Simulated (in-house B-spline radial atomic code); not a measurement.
# Rh²¹⁺: excited configurations in jj coupling

Aim: the energies of several excited configurations of Rh²¹⁺ above a reference configuration, each from its own self-consistent run.

Method: Dirac-Hartree-Fock, average of configuration, Fermi nucleus, basis-set limit. Code: in-house B-spline radial atomic code version 1.

### 1 What is computed

* element: rhodium (Z = 45)
* charge: +21
* electrons: 24
* configuration: 1s2 2s2 2p6 3s2 3p6 3d-4 3d+2
* Hamiltonian: Dirac-Coulomb
* nucleus: Fermi, rms radius 4.495 fm

In configurations, a minus sign after the shell means j = l − 1/2 and a plus sign j = l + 1/2; the count of electrons follows.

Settings of the run:

```ini
Z = 45
electrons = 24.0
configuration = 1s2 2s2 2p6 3s2 3p6 3d-4 3d+2
hamiltonian = dirac
method = hf
spin_polarised = False
nucleus = fermi
rms_radius = 4.4945
mass_number = 103
atomic_mass = 102.905494081
speed_of_light = 137.035999084
```

The reference is known from an earlier run: -4550.928716 hartree in all. Up to eight levels, counted from the top:

```tsv
orbital	occupation	energy (eV)	<r> (bohr)
2s1/2	2	-4193.20	0.1407
2p1/2	2	-3933.23	0.1200
2p3/2	4	-3780.16	0.1245
3s1/2	2	-1295.73	0.3716
3p1/2	2	-1197.73	0.3610
3p3/2	4	-1157.67	0.3706
3d3/2	4	-998.45	0.3350
3d5/2	2	-990.41	0.3380
```

### 2 Configuration 1s2 2s2 2p6 3s2 3p6 3d-4 3d+1 6s1

The settings differ from step 1 so:

```diff
@@ -2,3 +2,3 @@
 electrons = 24.0
-configuration = 1s2 2s2 2p6 3s2 3p6 3d-4 3d+2
+configuration = 1s2 2s2 2p6 3s2 3p6 3d-4 3d+1 6s1
 hamiltonian = dirac
```

From the run's result record (rounded, not every field):

```text
{
  "status": "converged",
  "iterations": 8,
  "energy [hartree]": {"total": -4523.11573433, "kinetic": 4727.62560517, "nuclear": -10259.8776646, "coulomb": 1118.40211567, "exact_exchange": -109.265790555},
  "breit [hartree]": {"gaunt": 3.330494, "retardation": -0.3263895, "frequency_dependence": -0.02433599},
  "qed [hartree]": {"self_energy": 2.303802, "uehling": -0.2771428, "wichmann_kroll": 0.004737096},
  "recoil [hartree]": 0.0173827,
  "total_with_corrections [hartree]": -4518.08718705,
  "orbitals [hartree, bohr; first row names the columns]": [
    ["name", "occ", "eps", "<r>"],
    ["1s1/2", 2.0, -887.89582, 0.032619],
    ["2s1/2", 2.0, -156.36387, 0.14062],
    ["2p1/2", 2.0, -146.86674, 0.11991],
    ["2p3/2", 4.0, -141.16453, 0.12435],
    ["3s1/2", 2.0, -49.245149, 0.36854],
    ["3p1/2", 2.0, -45.712649, 0.35733],
    ["3p3/2", 4.0, -44.114053, 0.367],
    ["3d3/2", 4.0, -38.507773, 0.33004],
    ["3d5/2", 1.0, -38.184607, 0.33294],
    ["6s1/2", 1.0, -8.480934, 1.9523]
  ],
  "sum_r [bohr^k]": {"-1": 227.9991, "1": 7.608906, "2": 6.277219},
  "energy_minus_base [hartree]": 27.812982,
  "energy_minus_base_with_corrections [hartree]": 27.8123742
}
```

Run time: 0.61 s. Hardware: 1 thread, shared host.

energy_minus_base is the energy less that of the reference run.

### 3 Configuration 1s2 2s2 2p6 3s2 3p6 3d+5 5d+1

The settings differ from step 2 so:

```diff
@@ -2,3 +2,3 @@
 electrons = 24.0
-configuration = 1s2 2s2 2p6 3s2 3p6 3d-4 3d+1 6s1
+configuration = 1s2 2s2 2p6 3s2 3p6 3d+5 5d+1
 hamiltonian = dirac
```

Result record:

```text
{
  "status": "converged",
  "iterations": 8,
  "energy [hartree]": {"total": -4524.82438582, "kinetic": 4727.34292587, "nuclear": -10266.2469162, "coulomb": 1123.34545469, "exact_exchange": -109.265850235},
  "breit [hartree]": {"gaunt": 3.296884, "retardation": -0.3265997, "frequency_dependence": -0.0246961},
  "qed [hartree]": {"self_energy": 2.304653, "uehling": -0.2769493, "wichmann_kroll": 0.004733817},
  "recoil [hartree]": 0.01737405,
  "total_with_corrections [hartree]": -4519.82898595,
  "orbitals [hartree, bohr; first row names the columns]": [
    ["name", "occ", "eps", "<r>"],
    ["1s1/2", 2.0, -887.72418, 0.032619],
    ["2s1/2", 2.0, -156.15362, 0.14061],
    ["2p1/2", 2.0, -146.24265, 0.11951],
    ["2p3/2", 4.0, -141.1886, 0.12454],
    ["3s1/2", 2.0, -49.012304, 0.36866],
    ["3p1/2", 2.0, -44.797034, 0.35899],
    ["3p3/2", 4.0, -44.21776, 0.36622],
    ["3d5/2", 5.0, -38.038476, 0.33265],
    ["5d5/2", 1.0, -11.067404, 1.3626]
  ],
  "sum_r [bohr^k]": {"-1": 228.1406, "1": 7.029684, "2": 4.135276},
  "energy_minus_base [hartree]": 26.1043305,
  "energy_minus_base_with_corrections [hartree]": 26.0705753
}
```

Wall time 0.37 s (1 thread, shared host).

### 4 1s2 2s2 2p6 3s2 3p6 3d+5 5s1

The settings differ from step 3 so:

```diff
@@ -2,3 +2,3 @@
 electrons = 24.0
-configuration = 1s2 2s2 2p6 3s2 3p6 3d+5 5d+1
+configuration = 1s2 2s2 2p6 3s2 3p6 3d+5 5s1
 hamiltonian = dirac
```

Result record:

```text
{
  "status": "converged",
  "iterations": 9,
  "energy [hartree]": {"total": -4526.63134383, "kinetic": 4729.59346295, "nuclear": -10270.7823072, "coulomb": 1123.85193526, "exact_exchange": -109.294434892},
  "breit [hartree]": {"gaunt": 3.299406, "retardation": -0.326585, "frequency_dependence": -0.02466817},
  "qed [hartree]": {"self_energy": 2.307975, "uehling": -0.2773205, "wichmann_kroll": 0.004740106},
  "recoil [hartree]": 0.01740632,
  "total_with_corrections [hartree]": -4521.63039095,
  "orbitals [hartree, bohr; first row names the columns]": [
    ["name", "occ", "eps", "<r>"],
    ["1s1/2", 2.0, -887.68121, 0.032619],
    ["2s1/2", 2.0, -156.14723, 0.1406],
    ["2p1/2", 2.0, -146.23076, 0.11952],
    ["2p3/2", 4.0, -141.16971, 0.12454],
    ["3s1/2", 2.0, -49.001797, 0.36848],
    ["3p1/2", 2.0, -44.777884, 0.35893],
    ["3p3/2", 4.0, -44.196191, 0.36613],
    ["3d5/2", 5.0, -38.011662, 0.33268],
    ["5s1/2", 1.0, -12.874158, 1.2903]
  ],
  "sum_r [bohr^k]": {"-1": 228.2414, "1": 6.956718, "2": 3.892005},
  "energy_minus_base [hartree]": 24.2973725,
  "energy_minus_base_with_corrections [hartree]": 24.2691703
}
```

Run time: 0.4 s. Hardware: 1 thread, shared host.

### 5 1s2 2s2 2p6 3s2 3p6 3d-4 3d+1 4s1

The settings differ from step 4 so:

```diff
@@ -2,3 +2,3 @@
 electrons = 24.0
-configuration = 1s2 2s2 2p6 3s2 3p6 3d+5 5s1
+configuration = 1s2 2s2 2p6 3s2 3p6 3d-4 3d+1 4s1
 hamiltonian = dirac
```

Result record:

```text
{
  "status": "converged",
  "iterations": 8,
  "energy [hartree]": {"total": -4536.56860158, "kinetic": 4741.78356037, "nuclear": -10306.3371609, "coulomb": 1137.58027155, "exact_exchange": -109.595272618},
  "breit [hartree]": {"gaunt": 3.337754, "retardation": -0.3272173, "frequency_dependence": -0.02427923},
  "qed [hartree]": {"self_energy": 2.309254, "uehling": -0.277746, "wichmann_kroll": 0.004747312},
  "recoil [hartree]": 0.01743506,
  "total_with_corrections [hartree]": -4531.52865391,
  "orbitals [hartree, bohr; first row names the columns]": [
    ["name", "occ", "eps", "<r>"],
    ["1s1/2", 2.0, -886.95409, 0.032619],
    ["2s1/2", 2.0, -155.50729, 0.14063],
    ["2p1/2", 2.0, -145.98372, 0.11994],
    ["2p3/2", 4.0, -140.28553, 0.12438],
    ["3s1/2", 2.0, -48.510522, 0.36891],
    ["3p1/2", 2.0, -44.947018, 0.35793],
    ["3p3/2", 4.0, -43.352603, 0.36768],
    ["3d3/2", 4.0, -37.721959, 0.33084],
    ["3d5/2", 1.0, -37.400169, 0.33376],
    ["4s1/2", 1.0, -21.937811, 0.76357]
  ],
  "sum_r [bohr^k]": {"-1": 229.0315, "1": 6.42895, "2": 2.686077},
  "energy_minus_base [hartree]": 14.3601147,
  "energy_minus_base_with_corrections [hartree]": 14.3709073
}
```

It took 0.42 s on 1 thread, shared host.

### 6 Run with 1s2 2s2 2p6 3s2 3p-1 3p+4 3d-2 3d+4 5g+1

The settings differ from step 5 so:

```diff
@@ -2,3 +2,3 @@
 electrons = 24.0
-configuration = 1s2 2s2 2p6 3s2 3p6 3d-4 3d+1 4s1
+configuration = 1s2 2s2 2p6 3s2 3p-1 3p+4 3d-2 3d+4 5g+1
 hamiltonian = dirac
```

Result record:

```text
{
  "status": "converged",
  "iterations": 8,
  "energy [hartree]": {"total": -4516.55391964, "kinetic": 4717.06725258, "nuclear": -10249.3924174, "coulomb": 1120.58093256, "exact_exchange": -104.80968735},
  "breit [hartree]": {"gaunt": 3.264703, "retardation": -0.3221201, "frequency_dependence": -0.02464335},
  "qed [hartree]": {"self_energy": 2.303784, "uehling": -0.2769146, "wichmann_kroll": 0.004733003},
  "recoil [hartree]": 0.01733928,
  "total_with_corrections [hartree]": -4511.58703869,
  "orbitals [hartree, bohr; first row names the columns]": [
    ["name", "occ", "eps", "<r>"],
    ["1s1/2", 2.0, -887.97972, 0.032614],
    ["2s1/2", 2.0, -156.05527, 0.14057],
    ["2p1/2", 2.0, -146.25543, 0.11983],
    ["2p3/2", 4.0, -141.05691, 0.12443],
    ["3s1/2", 2.0, -48.784079, 0.369],
    ["3p1/2", 1.0, -45.141835, 0.35804],
    ["3p3/2", 4.0, -44.026988, 0.36661],
    ["3d3/2", 2.0, -37.929509, 0.33054],
    ["3d5/2", 4.0, -37.895961, 0.33327],
    ["5g9/2", 1.0, -9.7133972, 1.2396]
  ],
  "sum_r [bohr^k]": {"-1": 227.7661, "1": 6.879984, "2": 3.692934},
  "energy_minus_base [hartree]": 34.3747967,
  "energy_minus_base_with_corrections [hartree]": 34.3125225
}
```

Run time: 0.54 s. Hardware: 1 thread, shared host.

### 7 1s2 2s2 2p6 3s2 3p6 3d+6

The settings differ from step 6 so:

```diff
@@ -2,3 +2,3 @@
 electrons = 24.0
-configuration = 1s2 2s2 2p6 3s2 3p-1 3p+4 3d-2 3d+4 5g+1
+configuration = 1s2 2s2 2p6 3s2 3p6 3d+6
 hamiltonian = dirac
```

Result record:

```text
{
  "status": "converged",
  "iterations": 9,
  "energy [hartree]": {"total": -4550.15622524, "kinetic": 4752.35759038, "nuclear": -10354.961288, "coulomb": 1165.77203668, "exact_exchange": -113.324564302},
  "breit [hartree]": {"gaunt": 3.308846, "retardation": -0.3283534, "frequency_dependence": -0.02464825},
  "qed [hartree]": {"self_energy": 2.303491, "uehling": -0.276813, "wichmann_kroll": 0.004731483},
  "recoil [hartree]": 0.01736919,
  "total_with_corrections [hartree]": -4545.15160251,
  "orbitals [hartree, bohr; first row names the columns]": [
    ["name", "occ", "eps", "<r>"],
    ["1s1/2", 2.0, -885.71514, 0.032618],
    ["2s1/2", 2.0, -154.17685, 0.14072],
    ["2p1/2", 2.0, -144.22247, 0.11959],
    ["2p3/2", 4.0, -139.21914, 0.12468],
    ["3s1/2", 2.0, -47.642018, 0.3715],
    ["3p1/2", 2.0, -43.358641, 0.36245],
    ["3p3/2", 4.0, -42.898179, 0.36957],
    ["3d5/2", 6.0, -36.501544, 0.33748]
  ],
  "sum_r [bohr^k]": {"-1": 230.112, "1": 6.055649, "2": 2.209765},
  "energy_minus_base [hartree]": 0.772491081,
  "energy_minus_base_with_corrections [hartree]": 0.747958712
}
```

Wall time 0.3 s (1 thread, shared host).

### 8 Run with 1s2 2s2 2p6 3s2 3p6 3d-2 3d+4

The settings differ from step 7 so:

```diff
@@ -2,3 +2,3 @@
 electrons = 24.0
-configuration = 1s2 2s2 2p6 3s2 3p6 3d+6
+configuration = 1s2 2s2 2p6 3s2 3p6 3d-2 3d+4
 hamiltonian = dirac
```

Result record:

```text
{
  "status": "converged",
  "iterations": 8,
  "energy [hartree]": {"total": -4550.44541634, "kinetic": 4753.48754201, "nuclear": -10357.0758085, "coulomb": 1162.40151736, "exact_exchange": -109.258667181},
  "breit [hartree]": {"gaunt": 3.316429, "retardation": -0.3283596, "frequency_dependence": -0.02447843},
  "qed [hartree]": {"self_energy": 2.302191, "uehling": -0.2768072, "wichmann_kroll": 0.004731385},
  "recoil [hartree]": 0.01736767,
  "total_with_corrections [hartree]": -4545.43434175,
  "orbitals [hartree, bohr; first row names the columns]": [
    ["name", "occ", "eps", "<r>"],
    ["1s1/2", 2.0, -885.66685, 0.032618],
    ["2s1/2", 2.0, -154.14024, 0.14073],
    ["2p1/2", 2.0, -144.38596, 0.11979],
    ["2p3/2", 4.0, -139.07174, 0.12459],
    ["3s1/2", 2.0, -47.630981, 0.37156],
    ["3p1/2", 2.0, -43.688912, 0.36169],
    ["3p3/2", 4.0, -42.722321, 0.37008],
    ["3d3/2", 2.0, -36.648451, 0.33507],
    ["3d5/2", 4.0, -36.45088, 0.33771]
  ],
  "sum_r [bohr^k]": {"-1": 230.159, "1": 6.052392, "2": 2.20757},
  "energy_minus_base [hartree]": 0.483299983,
  "energy_minus_base_with_corrections [hartree]": 0.465219468
}
```

Run time: 0.37 s. Hardware: 1 thread, shared host.

### 9 1s2 2s2 2p6 3s2 3p6 3d-1 3d+5

The settings differ from step 8 so:

```diff
@@ -2,3 +2,3 @@
 electrons = 24.0
-configuration = 1s2 2s2 2p6 3s2 3p6 3d-2 3d+4
+configuration = 1s2 2s2 2p6 3s2 3p6 3d-1 3d+5
 hamiltonian = dirac
```

Result record:

```text
{
  "status": "converged",
  "iterations": 9,
  "energy [hartree]": {"total": -4550.27654653, "kinetic": 4752.89786455, "nuclear": -10355.9810208, "coulomb": 1163.35365825, "exact_exchange": -110.547048539},
  "breit [hartree]": {"gaunt": 3.311179, "retardation": -0.3283542, "frequency_dependence": -0.02456301},
  "qed [hartree]": {"self_energy": 2.302842, "uehling": -0.2768102, "wichmann_kroll": 0.004731435},
  "recoil [hartree]": 0.01736848,
  "total_with_corrections [hartree]": -4545.27015306,
  "orbitals [hartree, bohr; first row names the columns]": [
    ["name", "occ", "eps", "<r>"],
    ["1s1/2", 2.0, -885.69186, 0.032618],
    ["2s1/2", 2.0, -154.15933, 0.14072],
    ["2p1/2", 2.0, -144.30495, 0.11969],
    ["2p3/2", 4.0, -139.14621, 0.12464],
    ["3s1/2", 2.0, -47.63685, 0.37153],
    ["3p1/2", 2.0, -43.524189, 0.36206],
    ["3p3/2", 4.0, -42.810612, 0.36982],
    ["3d3/2", 1.0, -36.625117, 0.3351],
    ["3d5/2", 5.0, -36.476636, 0.33759]
  ],
  "sum_r [bohr^k]": {"-1": 230.1347, "1": 6.054131, "2": 2.208763},
  "energy_minus_base [hartree]": 0.652169785,
  "energy_minus_base_with_corrections [hartree]": 0.629408161
}
```

Run time: 0.4 s. Hardware: 1 thread, shared host.

### 10 All configurations in order

| net move | configuration | energy above the reference (eV) | with Breit, QED, recoil (eV) | largest <r> (bohr) |
| --- | --- | --- | --- | --- |
| 2×3d3/2 → 2×3d5/2 | 1s2 2s2 2p6 3s2 3p6 3d-2 3d+4 | 13.151 | 12.659 | 0.372 |
| 3×3d3/2 → 3×3d5/2 | 1s2 2s2 2p6 3s2 3p6 3d-1 3d+5 | 17.746 | 17.127 | 0.372 |
| 4×3d3/2 → 4×3d5/2 | 1s2 2s2 2p6 3s2 3p6 3d+6 | 21.021 | 20.353 | 0.372 |
| 3d5/2 → 4s | 1s2 2s2 2p6 3s2 3p6 3d-4 3d+1 4s1 | 390.76 | 391.05 | 0.764 |
| 4×3d3/2 → 3×3d5/2, 5s | 1s2 2s2 2p6 3s2 3p6 3d+5 5s1 | 661.17 | 660.40 | 1.29 |
| 4×3d3/2 → 3×3d5/2, 5d5/2 | 1s2 2s2 2p6 3s2 3p6 3d+5 5d+1 | 710.34 | 709.42 | 1.36 |
| 3d5/2 → 6s | 1s2 2s2 2p6 3s2 3p6 3d-4 3d+1 6s1 | 756.83 | 756.81 | 1.95 |
| 2×3d3/2, 3p1/2 → 2×3d5/2, 5g9/2 | 1s2 2s2 2p6 3s2 3p-1 3p+4 3d-2 3d+4 5g+1 | 935.39 | 933.69 | 1.24 |

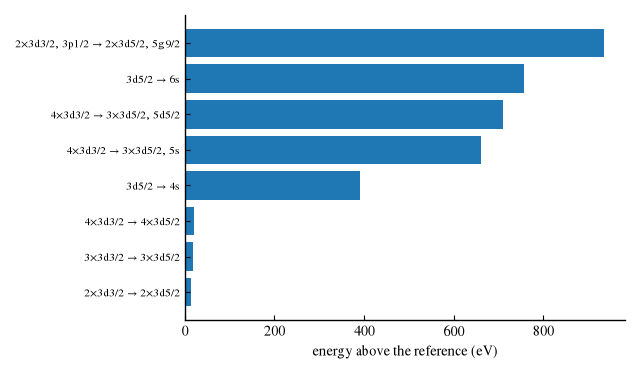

The configurations in order of energy, labelled by the net move of electrons.

What this shows: The lowest of them is 2×3d3/2 → 2×3d5/2 at 13.151 eV and the highest 2×3d3/2, 3p1/2 → 2×3d5/2, 5g9/2 at 935.39 eV. Two partly filled shells share a symmetry and can mix in the average, which may lower the energy, for: 4×3d3/2 → 3×3d5/2, 5d5/2. These are averages over configurations, without correlation, not spectroscopic levels.
